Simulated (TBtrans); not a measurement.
# Five atomic layers of GaP(001), P-terminated, between Pt(100) leads: one junction, two ways to compute it

The conductance of five atomic layers of GaP(001), P-terminated, between Pt(100) leads, counted for one cell of the surface net, at zero bias, for electrons of each energy, on one geometry (PBE, SIESTA), by DZP basis; SZP basis. SZ, SZP and DZP are atomic-orbital bases of growing size. To fit on one net, parts of the stack are strained in the plane by up to 1.9 %. Spin–orbit coupling is left out. Both spins are treated alike.

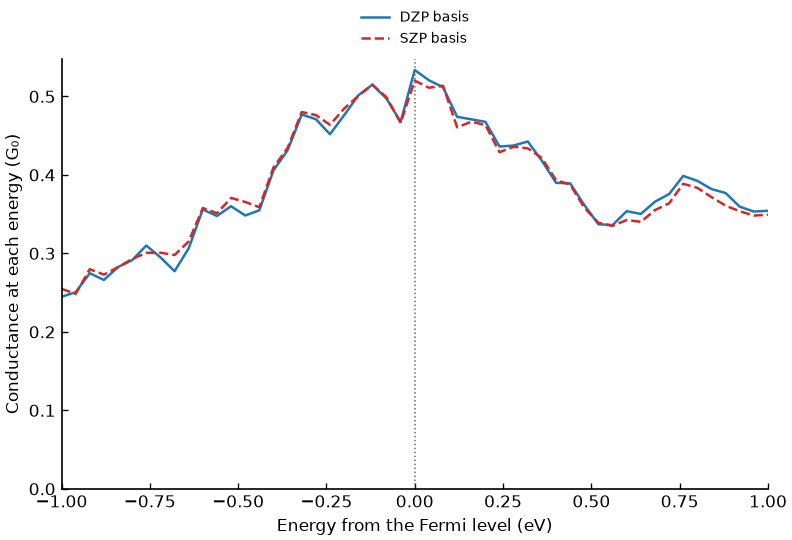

| run | conductance at the Fermi level (G₀ = 2e²/h) |
| --- | --- |
| DZP basis | 0.534 |
| SZP basis | 0.520 |

At the Fermi level the conductances lie within 3 % of each other. Over the whole window the curves differ from the first one by 0.01 (root mean square). The largest difference from the first one anywhere in the window is 0.021 G₀.

Wall times in the study that this comes from, which may hold more runs than are used here (TBtrans, transmission, PBE, Ga2P3Pt26, 31 atoms, k-mesh 8×8×2, transverse mesh 14×14), all on 4 MPI ranks of Intel Xeon Platinum 8259CL at 2.50GHz (Skylake/Cascade Lake), shared host:

| basis | wall time |
| --- | --- |
| DZP | 12 min |
| SZP | 2.8 min |

Each time is that of one step. Some steps read the files of earlier runs, which need not all be listed here.
